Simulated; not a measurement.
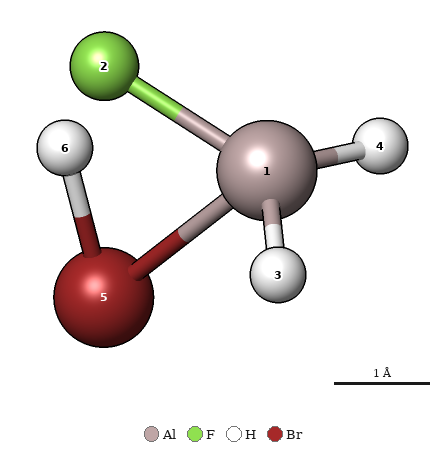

Figure 1. The input geometry (ball-and-stick view, seen at a tilt; atoms are numbered from 1 in the order of the input). Sticks mark near contacts. Bond lengths as drawn: Al–Br 2.71 Å, Al–F 2.04 Å, Al–H 1.56 Å and Br–H 1.79 Å.

# Geometry relaxation, with input and output: AlH₃BrF

System: AlH₃BrF.
Method: RKS r2SCANh-D4/def2-SVP.

The input holds or restrains some coordinates. It belongs to a series of runs on one base structure; here: pulled along the bonds that form and break, towards end B. Figures and captions count atoms from 1; the log counts them from 0 in places.

## Input
```yaml
crystal:
  periodic: [false, false, false]
  atoms:
    - { symbol: Al, position_ang: [0.0, 0.0, 0.0] }
    - { symbol: F, position_ang: [0.0, 0.0, 2.04] }
    - { symbol: H, position_ang: [1.351, 0.0, -0.78] }
    - { symbol: H, position_ang: [-1.351, 0.0, -0.78] }
    - { symbol: Br, position_ang: [0.1133, -2.5693, 0.8545] }
    - { symbol: H, position_ang: [0.0524, -1.1881, 1.9844] }
basis:
  gaussian: { orbitals: def2-SVP }
hamiltonian:
  xc: r2scanh
  dispersion: d4
relax:
  f_tol: 0.15
  max_steps: 25
  restrain:
    - { distance: [0, 4], at: 2.41, k: 30.0 }
    - { distance: [5, 1], at: 0.92, k: 30.0 }
    - { distance: [0, 1], at: 2.89, k: 30.0 }
    - { distance: [5, 4], at: 2.75, k: 30.0 }
```

Launched with:
```bash
dft run input.yaml --threads 2 --pin off --max-ram 3072MiB --backend cpu --events-out ev --progress --plain --runs-dir out
```

## The program's output
```
The last accepted step is kept in [file] (removed where the run ends without a failure and the disk answers)
Engine: dft, aarch64-unknown-linux-gnu
Functional definition: r2SCANh
  parameter a = 0.1
  parameter k0 = 0.174
  parameter k1 = 0.065
  parameter a1 = 4.9479
  exchange = (1 - a)*r2scan_x(k0 = k0, k1 = k1, a1 = a1) + a*exact_x
  correlation = r2scan_c
807 factors; integrals over basis functions are off by at most 3.8e-4 eV
mean field evaluation 1: about -79393.6940 eV, gradient 2.6e1 eV
mean field evaluation 2: about -79392.4232 eV, gradient 4.1e1 eV
mean field evaluation 4: about -79394.9896 eV, gradient 1.7e0 eV
mean field evaluation 8: about -79394.9981 eV, gradient 3.9e-2 eV
mean field -79394.99807768 eV, -2917.7123634924 hartree, gradient 5.5e-5 eV, S^2 0.000000; 0 other end points of the search recorded, 0 dependent functions left out
the calculation of the forces begins
reference -79394.99808672 eV, -2917.7123638244 hartree; 30, 30 occupied and 49, 49 virtual orbitals, 807 factors
relax step   1: F+E_penalty+E_count = -79395.02175579 eV  Δ(F+E_penalty+E_count) = +0.000e0 eV  max|allowed force component| = 2.053e0 eV/Å  E_restraint = 27.23904663 eV  max|allowed force component, restraints' pulls added| = 3.108e1 eV/Å  Δτ_max = 0.0000 Å  (24 SCF iters, accepted)
  distance Al 0 - Br 4 = 2.7100 Å
  distance H 5 - F 1 = 1.1906 Å
  distance Al 0 - F 1 = 2.0400 Å
  distance H 5 - Br 4 = 1.7855 Å
these checks for a lower state are left out or cut short: starts, cluster_reference, orbital_swaps, neighbouring_geometries, increment
807 factors; integrals over basis functions are off by at most 4.5e-4 eV
mean field evaluation 16: about -79394.2519 eV, gradient 1.4e1 eV
mean field -79394.90764133 eV, -2917.7090400175 hartree, gradient 2.8e-5 eV, S^2 0.000000; 0 other end points of the search recorded, 0 dependent functions left out
the calculation of the forces begins
reference -79394.90765029 eV, -2917.7090403468 hartree; 30, 30 occupied and 49, 49 virtual orbitals, 807 factors
relax step   2: F+E_penalty+E_count = -79394.93095350 eV  Δ(F+E_penalty+E_count) = +9.080e-2 eV  max|allowed force component| = 2.545e0 eV/Å  E_restraint = 12.27972946 eV  max|allowed force component, restraints' pulls added| = 1.925e1 eV/Å  Δτ_max = 0.1949 Å  (30 SCF iters, accepted)
  distance Al 0 - Br 4 = 2.6553 Å
  distance H 5 - F 1 = 1.0448 Å
  distance Al 0 - F 1 = 2.2956 Å
  distance H 5 - Br 4 = 2.1258 Å
these checks for a lower state are left out or cut short: starts, cluster_reference, orbital_swaps, neighbouring_geometries, increment
807 factors; integrals over basis functions are off by at most 5.3e-4 eV
mean field -79394.99238272 eV, -2917.7121542062 hartree, gradient 1.4e-5 eV, S^2 0.000000; 0 other end points of the search recorded, 0 dependent functions left out
the calculation of the forces begins
reference -79394.99239181 eV, -2917.7121545403 hartree; 30, 30 occupied and 49, 49 virtual orbitals, 807 factors
relax step   3: F+E_penalty+E_count = -79395.01546057 eV  Δ(F+E_penalty+E_count) = -8.451e-2 eV  max|allowed force component| = 2.655e0 eV/Å  E_restraint = 3.15532163 eV  max|allowed force component, restraints' pulls added| = 8.543e0 eV/Å  Δτ_max = 0.1947 Å  (27 SCF iters, accepted)
  distance Al 0 - Br 4 = 2.5399 Å
  distance H 5 - F 1 = 0.9035 Å
  distance Al 0 - F 1 = 2.5812 Å
  distance H 5 - Br 4 = 2.4372 Å
these checks for a lower state are left out or cut short: starts, cluster_reference, orbital_swaps, neighbouring_geometries, increment
807 factors; integrals over basis functions are off by at most 5.7e-4 eV
mean field evaluation 32: about -79395.2461 eV, gradient 1.9e-4 eV
mean field -79395.24609056 eV, -2917.7214777973 hartree, gradient 1.8e-5 eV, S^2 0.000000; 0 other end points of the search recorded, 0 dependent functions left out
the calculation of the forces begins
reference -79395.24609970 eV, -2917.7214781333 hartree; 30, 30 occupied and 49, 49 virtual orbitals, 807 factors
relax step   4: F+E_penalty+E_count = -79395.26889151 eV  Δ(F+E_penalty+E_count) = -2.534e-1 eV  max|allowed force component| = 1.594e0 eV/Å  E_restraint = 0.14162729 eV  max|allowed force component, restraints' pulls added| = 2.009e0 eV/Å  Δτ_max = 0.1945 Å  (26 SCF iters, accepted)
  distance Al 0 - Br 4 = 2.4046 Å
  distance H 5 - F 1 = 0.9079 Å
  distance Al 0 - F 1 = 2.8232 Å
  distance H 5 - Br 4 = 2.6807 Å
these checks for a lower state are left out or cut short: starts, cluster_reference, orbital_swaps, neighbouring_geometries, increment
807 factors; integrals over basis functions are off by at most 5.6e-4 eV
mean field -79395.33425416 eV, -2917.7247177499 hartree, gradient 2.8e-5 eV, S^2 0.000000; 0 other end points of the search recorded, 0 dependent functions left out
the calculation of the forces begins
reference -79395.33426341 eV, -2917.7247180898 hartree; 30, 30 occupied and 49, 49 virtual orbitals, 807 factors
relax step   5: F+E_penalty+E_count = -79395.35705499 eV  Δ(F+E_penalty+E_count) = -8.816e-2 eV  max|allowed force component| = 9.626e-1 eV/Å  E_restraint = 0.03303735 eV  max|allowed force component, restraints' pulls added| = 9.211e-1 eV/Å  Δτ_max = 0.2000 Å  (27 SCF iters, accepted)
  distance Al 0 - Br 4 = 2.3943 Å
  distance H 5 - F 1 = 0.9261 Å
  distance Al 0 - F 1 = 2.8588 Å
  distance H 5 - Br 4 = 2.7193 Å
these checks for a lower state are left out or cut short: starts, cluster_reference, orbital_swaps, neighbouring_geometries, increment
807 factors; integrals over basis functions are off by at most 6.6e-4 eV
mean field -79395.33011123 eV, -2917.7245655002 hartree, gradient 4.7e-6 eV, S^2 0.000000; 0 other end points of the search recorded, 0 dependent functions left out
the calculation of the forces begins
reference -79395.33012036 eV, -2917.7245658355 hartree; 30, 30 occupied and 49, 49 virtual orbitals, 807 factors
relax step   6: F+E_penalty+E_count = -79395.35288457 eV  Δ(F+E_penalty+E_count) = +4.170e-3 eV  max|allowed force component| = 9.654e-1 eV/Å  E_restraint = 0.01772938 eV  max|allowed force component, restraints' pulls added| = 3.097e-1 eV/Å  Δτ_max = 0.1737 Å  (26 SCF iters, accepted)
  distance Al 0 - Br 4 = 2.3828 Å
  distance H 5 - F 1 = 0.9256 Å
  distance Al 0 - F 1 = 2.8706 Å
  distance H 5 - Br 4 = 2.7441 Å
these checks for a lower state are left out or cut short: starts, cluster_reference, orbital_swaps, neighbouring_geometries, increment
807 factors; integrals over basis functions are off by at most 5.8e-4 eV
mean field -79395.35206163 eV, -2917.7253721623 hartree, gradient 4.2e-5 eV, S^2 0.000000; 0 other end points of the search recorded, 0 dependent functions left out
the calculation of the forces begins
reference -79395.35207083 eV, -2917.7253725006 hartree; 30, 30 occupied and 49, 49 virtual orbitals, 807 factors
relax step   7: F+E_penalty+E_count = -79395.37482215 eV  Δ(F+E_penalty+E_count) = -2.194e-2 eV  max|allowed force component| = 8.990e-1 eV/Å  E_restraint = 0.01807802 eV  max|allowed force component, restraints' pulls added| = 2.388e-2 eV/Å  Δτ_max = 0.1317 Å  (23 SCF iters, accepted)
  distance Al 0 - Br 4 = 2.3795 Å
  distance H 5 - F 1 = 0.9261 Å
  distance Al 0 - F 1 = 2.8747 Å
  distance H 5 - Br 4 = 2.7483 Å
807 factors; integrals over basis functions are off by at most 5.8e-4 eV
mean field evaluation 64: about -79395.3521 eV, gradient 1.4e-3 eV
```

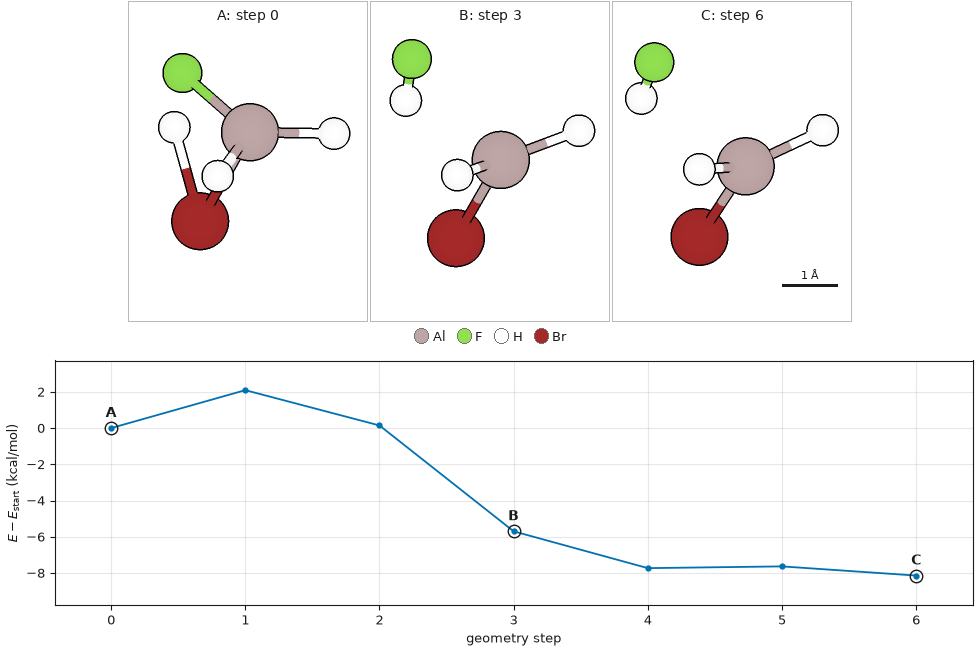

Figure 2. Frames of the restrained relaxation (ball-and-stick view, seen at a tilt) above the curves, on which the letters mark them (the first geometry is step 0 here and step 1 in the log).

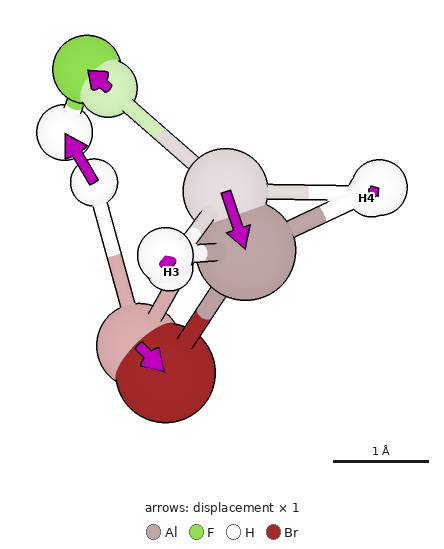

Figure 3. Start (faint) and end (solid) with the displacements as pink arrows, at true length (ball-and-stick view, seen at a tilt). The two geometries are laid on each other by the best rigid fit. Over 6 geometry steps the energy falls by 8.14 kcal/mol. Largest force component: 2.1 eV/Å at the start, 0.9 eV/Å at the end. The largest move after the best rigid fit is that of Al1, 0.66 Å. Largest moves by element: Al 0.66 Å, H 0.62 Å, Br 0.43 Å, F 0.34 Å. Among the contacts that change: Br5–H6 1.786 → 2.748 Å, Al1–F2 2.040 → 2.875 Å, Al1–Br5 2.710 → 2.379 Å, F2–H6 1.191 → 0.926 Å. New bonds form: F2–H6 (1.19 → 0.93 Å). Bonds break: Al1–F2 (2.04 → 2.87 Å), Br5–H6 (1.79 → 2.75 Å). Among the angles that change: H3–Al1–Br5 97.0° → 115.6°, H4–Al1–Br5 101.2° → 115.6°, H3–Al1–H4 120.0° → 128.4°. (Atoms are counted from 1 in the order of the input.)

```
mean field -79395.35206163 eV, -2917.7253721623 hartree, gradient 4.2e-5 eV, S^2 0.000000; 1 other end points of the search recorded, 0 dependent functions left out
the calculation of the forces begins
reference -79395.35207083 eV, -2917.7253725006 hartree; 30, 30 occupied and 49, 49 virtual orbitals, 807 factors
Total energy: -79395.37483136 eV, -2917.7262089344 hartree
Atom 0 at     0.011294    -0.482596    -0.455014 Å, force     0.016353    -0.767171     0.806081 eV/Å
Atom 1 at     0.023985     0.044924     2.370878 Å, force    -0.014372     0.104338    -0.475473 eV/Å
Atom 2 at     1.414315     0.158239    -0.757390 Å, force    -0.002968    -0.001177    -0.015956 eV/Å
Atom 3 at    -1.414578     0.067426    -0.825594 Å, force     0.011259     0.001285     0.001745 eV/Å
Atom 4 at     0.058325    -2.678660     0.459823 Å, force    -0.013819     0.899035    -0.304236 eV/Å
Atom 5 at     0.072359    -0.866733     2.526197 Å, force     0.003546    -0.236310    -0.012161 eV/Å
Dipole moment:     0.007468     0.079780    -0.017664 e Å
```

## Trajectory as extended XYZ (Å, eV, eV/Å), 7 frames, from step=1 to step=7
```
6
Properties=species:S:1:pos:R:3:forces:R:3 step=1 energy=-79395.02176
Al    0.0000    0.0000    0.0000    0.0919  -2.0526   1.2134
F     0.0000    0.0000    2.0400    0.0368  -0.6808  -1.6862
H     1.3510    0.0000   -0.7800    0.3661   0.5861   0.3184
H    -1.3510    0.0000   -0.7800   -0.3818   0.5068   0.3510
Br    0.1133   -2.5693    0.8545   -0.0888   1.0456   0.2901
H     0.0524   -1.1881    1.9844   -0.0242   0.5950  -0.4867
6
Properties=species:S:1:pos:R:3:forces:R:3 step=2 energy=-79394.93095
Al    0.0037   -0.1043   -0.1092    0.0380  -2.5445   1.3029
F    -0.0001    0.0038    2.1839    0.0856  -1.8121  -1.5063
H     1.3630    0.0058   -0.7830    0.8287   0.6603   0.0359
H    -1.3622    0.0048   -0.7821   -0.7648   0.5601   0.1133
Br    0.1155   -2.6303    0.7017   -0.1218   1.6443   0.0877
H     0.0458   -1.0372    2.1075   -0.0657   1.4919  -0.0335
6
Properties=species:S:1:pos:R:3:forces:R:3 step=3 energy=-79395.01546
Al    0.0074   -0.2414   -0.2387   -0.0129  -2.6546   1.0491
F     0.0003    0.0005    2.3311   -0.0970   2.2745  -0.7302
H     1.3831    0.0182   -0.7864    1.0242   0.7085  -0.1201
H    -1.3802    0.0152   -0.7836   -0.8951   0.5755  -0.0192
Br    0.1153   -2.6522    0.5532   -0.1297   1.6150  -0.1511
H     0.0397   -0.8978    2.2433    0.1106  -2.5189  -0.0286
6
Properties=species:S:1:pos:R:3:forces:R:3 step=4 energy=-79395.26889
Al    0.0100   -0.3976   -0.3547    0.0383  -1.5617   0.5267
F    -0.0016    0.0614    2.4310   -0.0575   1.3205  -0.6173
H     1.4200    0.0522   -0.7877    0.3549   0.4187   0.0090
H    -1.4123    0.0411   -0.7808   -0.2951   0.2957   0.0681
Br    0.1119   -2.6700    0.4247   -0.1109   1.1204  -0.0720
H     0.0377   -0.8445    2.3864    0.0703  -1.5937   0.0855
6
Properties=species:S:1:pos:R:3:forces:R:3 step=5 energy=-79395.35706
Al    0.0193   -0.4756   -0.4591   -0.0843  -0.9156   0.9204
F    -0.0746    0.0031    2.3577    0.0420   0.1847  -0.4426
H     1.4081    0.1579   -0.8005    0.1338   0.0084   0.0057
H    -1.3891    0.0988   -0.8288   -0.0995   0.0032  -0.0221
Br    0.0466   -2.6675    0.5042    0.0344   0.9626  -0.4180
H     0.1555   -0.8741    2.5454   -0.0264  -0.2433  -0.0435
6
Properties=species:S:1:pos:R:3:forces:R:3 step=6 energy=-79395.35289
Al   -0.0103   -0.5132   -0.4721    0.2764  -0.4947   0.9654
F     0.0492    0.0642    2.3392   -0.0469   0.0898  -0.4679
H     1.4136    0.1944   -0.6307   -0.3097  -0.2106  -0.0974
H    -1.4326    0.0521   -0.8492    0.0675  -0.0577  -0.0632
Br    0.0167   -2.7068    0.4581    0.0061   0.9340  -0.3606
H     0.1292   -0.8480    2.4736    0.0065  -0.2608   0.0237
6
Properties=species:S:1:pos:R:3:forces:R:3 step=7 energy=-79395.37482
Al    0.0113   -0.4826   -0.4550    0.0164  -0.7672   0.8061
F     0.0240    0.0449    2.3709   -0.0144   0.1043  -0.4755
H     1.4143    0.1582   -0.7574   -0.0030  -0.0012  -0.0160
H    -1.4146    0.0674   -0.8256    0.0113   0.0013   0.0017
Br    0.0583   -2.6787    0.4598   -0.0138   0.8990  -0.3042
H     0.0724   -0.8667    2.5262    0.0035  -0.2363  -0.0122
```

## Summary

```tsv
quantity	value
outcome	converged under the restraints of the input
total energy	−79395.3748 eV
mean-field energy	−79395.3521 eV
largest force (length of the vector) at the end, held atoms and coordinates included	1.113 eV/Å
hardware	2 threads of Arm Neoverse V2, 24 GiB of memory available, shared host
wall time	18 s (CPU time 34 s)
peak memory	0.17 GiB
```
